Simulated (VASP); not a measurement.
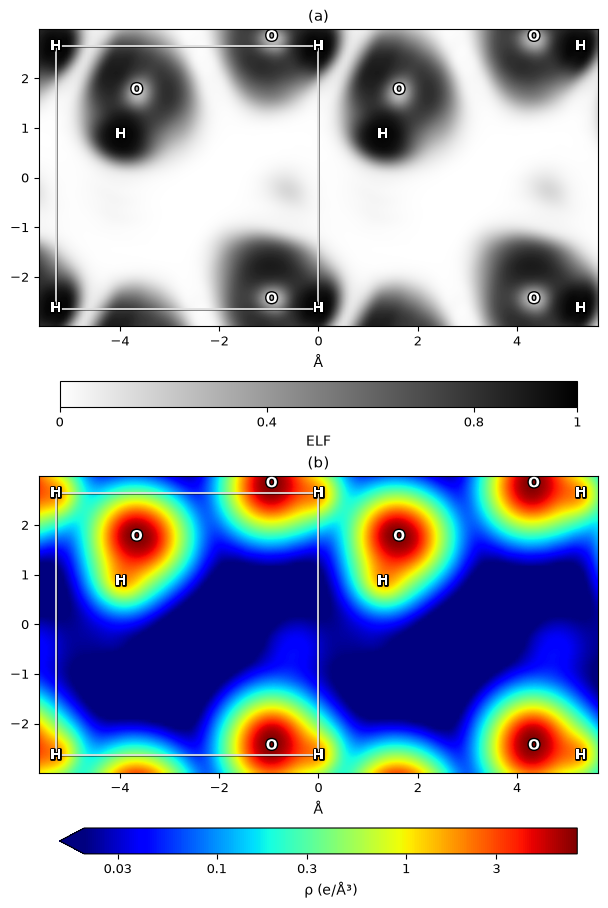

*LiH₉O₅ (amorphous cell). (a) ELF; (b) valence pseudo-density on the (100) plane of the calculation cell.*

Not relaxed (largest force 2.0 eV/Å); computed pressure about 2 GPa in this cell.

Level of theory: VASP Kohn-Sham DFT of a periodic cell, PBE with D3(BJ), VASP PAW PBE potentials, recommended in VASP 6.6.1.

The density is the valence pseudo-density of a PAW calculation; it isn't the true density close to the nuclei.

```
O H Li
1.0
     5.28480    0.00000    0.00000
     0.00000    5.28480    0.00000
     0.00000    0.00000    5.28480
O H Li
5 9 1
Direct
  0.41275 0.19876 0.66663
  0.76296 0.88202 0.66481
  0.11811 0.80832 0.26115
  0.11620 0.29416 0.05845
  0.70254 0.60352 0.06874
  0.37682 0.31191 0.52842
  0.57016 0.09775 0.62960
  0.94537 0.89379 0.63291
  0.74956 0.82257 0.84066
  0.10451 0.98619 0.22444
  0.95714 0.71908 0.21728
  0.95671 0.40185 0.07985
  0.13242 0.23272 0.88908
  0.69293 0.47892 0.94064
  0.36565 0.54117 0.16850
```

> What does the map show?

The plane passes through O and H nuclei. O–H (0.96 Å): the density is about 3.8 e/Å³ at the midpoint; the ELF climbs to about 1 towards the hydrogen, as it does in any bond to H; a covalent bond by its length. The density dies away to nearly zero in the voids.

> Does the calculation make it a metal, or give it a gap?

It is gapped, with a Kohn–Sham gap of 4.3 eV at the Γ point, the only k-point used.

The PBE+D3(BJ) single point behind this (15 atoms in its input) needed 20 s of wall time on one MPI rank of Intel Xeon Platinum 8375C (Ice Lake). Launch command: `mpirun -np 1 vasp_gam > vasp.out`. The host was shared with other jobs.
